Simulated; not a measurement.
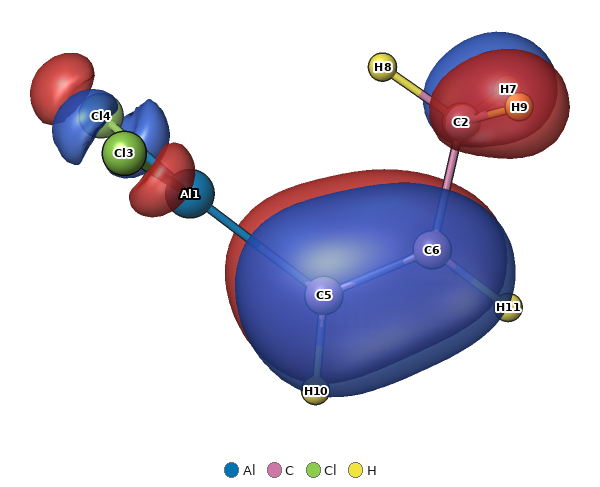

Figure. C$_{3}$H$_{5}$AlCl$_{2}$. The HOMO at ±0.1 Å⁻³ᐟ² (blue and red are the two phases), seen across its widest extent.

The product side of a reaction path; geometry: PBE0-D4/def2-TZVP.

Theory: RKS PBE0-D4/def2-TZVPP.

Input file:

```
crystal:
  periodic: [false, false, false]
  atoms:
    - {symbol: Al, position_ang: [-0.109962, -1.833240, -0.000128]}
    - {symbol: C, position_ang: [0.740073, 1.217770, -0.338648]}
    - {symbol: Cl, position_ang: [-0.356638, -2.697220, -1.887666]}
    - {symbol: Cl, position_ang: [1.268636, -2.777797, 1.255798]}
    - {symbol: C, position_ang: [-1.082423, -0.265548, 0.542769]}
    - {symbol: C, position_ang: [-0.569286, 0.945407, 0.318836]}
    - {symbol: H, position_ang: [1.407140, 1.777877, 0.323462]}
    - {symbol: H, position_ang: [1.265757, 0.297477, -0.628107]}
    - {symbol: H, position_ang: [0.611071, 1.816927, -1.245067]}
    - {symbol: H, position_ang: [-2.052762, -0.316409, 1.032680]}
    - {symbol: H, position_ang: [-1.121506, 1.834656, 0.626073]}
basis:
  gaussian: {orbitals: def2-TZVPP}
hamiltonian: {xc: pbe0, dispersion: d4}
output: {orbitals: {seedname: orbitals}}
```

Command:

```sh
dft run in.yaml --threads 8 --pin off --events-out ev --progress --plain --max-ram 19148MiB
```

> Describe this orbital and give its energy.

It lies mainly on C5 (about 40 %), C6 (about 30 %) and C2 (about 5 %); π-bonding across C5–C6. Its energy is −7.90 eV.

A run of the PBE0-D4/def2-TZVPP calculation behind this (11 atoms in its input) took 1.9 s of wall time on 8 threads of Intel Xeon Platinum 8488C. The host was shared, and the program was a development build.
